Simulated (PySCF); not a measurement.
# C6H17NW (SMILES CC[N]=[W]([CH3])([CH3])([CH3])[CH3]): what the fields show

The calculation's input:

```
{"job": {"kind": "uv", "xc": "CAM-B3LYP", "basis": "def2-SVPD", "ip": false, "nstates": 10}, "charge": 0, "multiplicity": 1}
W      0.020645    -0.010112    -0.612010
N     -0.084987     0.064249     1.112972
C     -0.156299     0.137547     2.529108
C      0.817529    -0.817010     3.205615
H      0.050658     1.175872     2.845755
H     -1.189534    -0.087724     2.849541
H      0.735035    -0.738789     4.300038
H      0.607532    -1.856989     2.914484
H      1.853753    -0.583853     2.919642
C      1.981555     0.362059    -1.392892
H      2.534344    -0.581279    -1.198118
H      2.549569     1.174722    -0.917405
H      1.972366     0.536917    -2.482877
C     -0.238702     2.087990    -1.159373
H      0.647448     2.654989    -0.831163
H     -1.133261     2.566575    -0.741115
H     -0.299264     2.160245    -2.259717
C     -2.075824     0.176654    -1.221954
H     -2.106326     0.249307    -2.323797
H     -2.589630     1.056984    -0.814798
H     -2.638441    -0.723520    -0.929466
C     -0.340513    -1.980829    -1.358909
H      0.626217    -2.492138    -1.159452
H     -0.528123    -2.003951    -2.445827
H     -1.125698    -2.564164    -0.857701
```

Launched as:

```sh
OMP_NUM_THREADS=1 python probes_run.py task.json out
```

Geometry: PBE0-D3(BJ)/def2-SVP; core potentials replace the inner electrons of W.

Method: PySCF, CAM-B3LYP/def2-SVPD, SCF density, gas phase, scalar-relativistic core potentials on the heavy atoms.

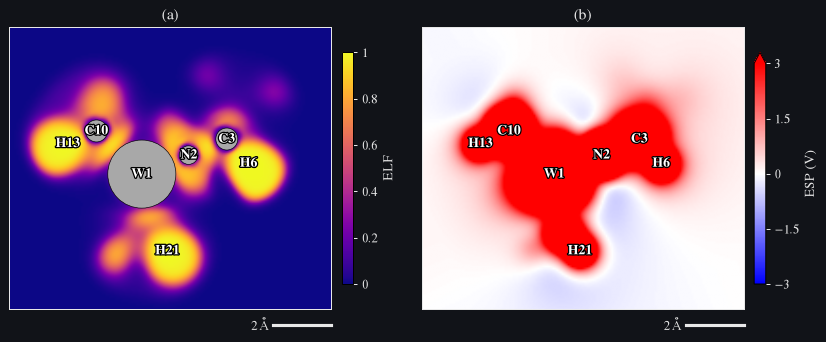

Figure 1. (a) ELF; (b) electrostatic potential on the plane of atoms N2, W1 and C10. Grey discs cover the atomic cores in the ELF map.

Question: Read the bonding off the picture.

Answer: Atoms in the plane: W, N, C and H.
C–N (1.42 Å): the ELF peaks at about 0.95 between the atoms (localised, covalent bonding).
W–N (1.73 Å): the ELF peaks at about 0.80 in the valence shell of N, 0.5 Å from its nucleus, and drops to about 0.30 between the two atoms.
C–W (2.14 Å): the ELF peaks at about 0.95 in the valence shell of C, 0.7 Å from its nucleus, and is about 0.50 at the midpoint.
C–H (1.10 Å): the ELF climbs to about 1 towards the hydrogen, as it does in any bond to H; a covalent bond by its length.
Outside the dense part of the molecule the potential is most negative (−0.6 V) near N2.

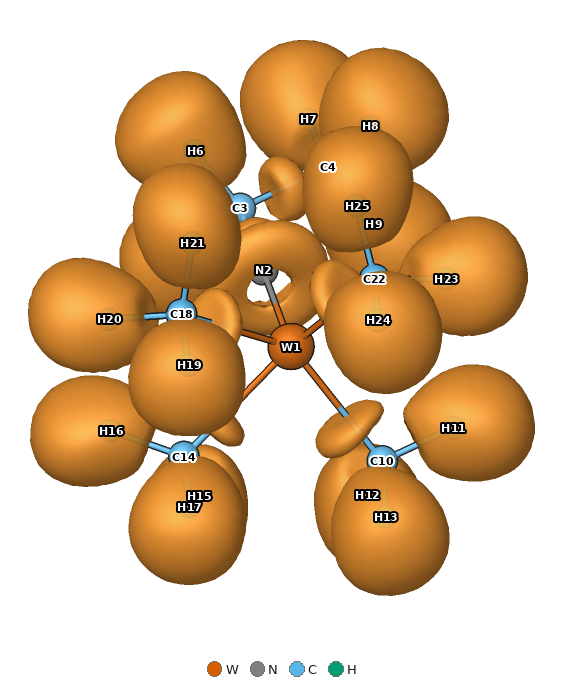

Figure 2. Isosurface of the electron localisation function at 0.8 (orange), seen at an oblique angle. Only the valence region is drawn (cores and ρ < 0.01 e/Å³ removed).

Question: Identify the bonds, lone pairs and shells in this picture.

Answer: The ELF exceeds this value in one region between bonded C–C atoms (shared pairs), one region between bonded C–N atoms (shared pairs), 17 regions around hydrogen nuclei, four lobes of the valence shell of C pointing towards W (polar bonds) and one region wrapped around N (its valence shell). Profiles from the grid: C–C (1.52 Å): the ELF peaks at about 0.95 between the atoms; a covalent bond.

The TDDFT CAM-B3LYP/def2-SVPD run behind this (25 atoms in its input) took 3.5 min (wall time) on one thread of Arm Neoverse V1, with a peak memory of 1.9 GiB. The host was shared with other jobs, which can slow a run.
